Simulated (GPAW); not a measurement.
Consider B vacancy in BP (monolayer).

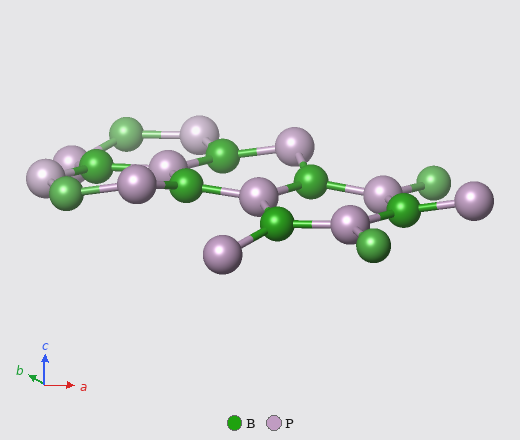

The structure (boron green, phosphorus pink). Some periodic images of atoms are drawn too.

```
B P
1.0
    -8.02500    2.77994    0.00000
     1.60500   -8.33982    0.00000
     0.00000    0.00000   10.40000
B P
6 7
Direct
  0.42015 0.13572 0.48490
  0.86117 0.28557 0.50388
  0.27859 0.42500 0.51015
  0.71534 0.57382 0.50439
  0.14728 0.72525 0.48534
  0.57947 0.85492 0.50024
  0.77274 0.81480 0.54073
  0.17872 0.95414 0.43826
  0.61670 0.09322 0.50052
  0.04413 0.23195 0.54695
  0.47363 0.37949 0.50004
  0.90756 0.52498 0.48981
  0.33438 0.66860 0.49778
```

Absorber: atom 13, with 3 B at 1.88 Å (trigonal planar). Method: GPAW, PBE, excited-electron core hole (neutral cell), 13-atom cell with 8.5 Å between holes, 4×4×1 k points, dipole transitions, Gaussian full width 0.9 eV up to 4 eV, rising linearly to 3.5 eV at 25 eV.

**Question.** Predict the near-edge structure at the P K edge.

Main maxima up to 21 eV above the zero (height): 0.3 eV (0.34), 1.7 eV (0.57), 4.1 eV (1.51), 6.2 eV (1.24), 8.6 eV (1.22) and 17.1 eV (1.20). A K edge sees empty p states on the absorber. The total-energy difference is 2138.79 eV. The functional leaves an error of a few eV in such absolute values.

The P K spectrum (energy from the lowest empty level; intensity scaled to a mean of 1 over the first 20 eV):

| E (eV) | isotropic | ε ∥ x | ε ∥ y | ε ∥ z |
| --- | --- | --- | --- | --- |
| -2.0 | 0.00 | 0.00 | 0.00 | 0.00 |
| -0.5 | 0.06 | 0.05 | 0.07 | 0.06 |
| 1.0 | 0.31 | 0.07 | 0.05 | 0.82 |
| 2.5 | 0.42 | 0.11 | 0.10 | 1.06 |
| 4.0 | 1.49 | 1.76 | 1.64 | 1.08 |
| 5.5 | 1.19 | 1.23 | 1.34 | 0.98 |
| 7.0 | 1.10 | 1.34 | 1.31 | 0.64 |
| 8.5 | 1.22 | 1.71 | 1.62 | 0.33 |
| 10.0 | 1.10 | 1.22 | 1.49 | 0.60 |
| 11.5 | 0.86 | 0.93 | 0.87 | 0.79 |
| 13.0 | 0.95 | 1.02 | 0.88 | 0.94 |
| 14.5 | 1.05 | 1.18 | 1.14 | 0.82 |
| 16.0 | 1.14 | 1.37 | 1.42 | 0.64 |
| 17.5 | 1.19 | 1.44 | 1.47 | 0.66 |
| 19.0 | 1.07 | 1.22 | 1.16 | 0.82 |
| 20.5 | 0.92 | 0.93 | 0.89 | 0.94 |
| 22.0 | 0.76 | 0.68 | 0.70 | 0.91 |

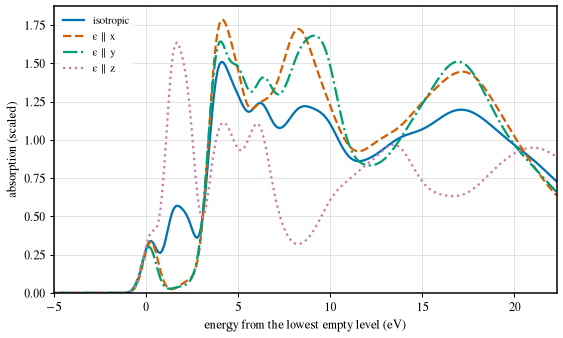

The P K edge.

The hole lies in one spin channel, while the script sums the empty states of both and takes the lower zero; where the two channels are split, this blurs and shifts the curve. The cell shows no gap over 0.35 eV; the host's own band filling, the defect's levels or the functional may be the cause. The first peak sits at the Fermi energy, where the partly filled level is cut, so its height is uncertain. Some eV above the zero the states pass the vacuum level, and features normal to the sheet may then be states of the box. In so small a cell the defects form an ordered array, and no site is far from one.

Run times and hardware (GPAW, PBE, spin-polarised, B6P7, 13 atoms, cutoff 400 eV), all on 4 MPI ranks of Arm Neoverse V1, shared host:

| run | k-mesh | spectrum's k-mesh | empty bands | core hole | wall time |
| --- | --- | --- | --- | --- | --- |
| SCF | 4×4×1 | – | – | – | 86 s |
| core-level spectrum | 3×3×1 | 4×4×1 | 182 | XCH | 9.2 min |

[Banner, clock and machine lines of the logs are left out without a mark of their own.]

[Logs are printed without paths, hosts, clocks, repeated set-up lines and the standing remarks that a program may print on its own settings, such as how far it seeks lower states.]

[Hosts, paths, dates, database ids (printed as entryN), source tags and the programs' standing remarks are cut or masked in the printed files.]

[Lists of maxima count a maximum above −3 eV only where it reaches 4 % of the highest in the window and stands out from its surroundings by 2 % of it (1.5 % where it reaches 55 %); shoulders and weaker maxima are passed over, and of the rest the first, up to two pre-edge ones and the few strongest are named.]
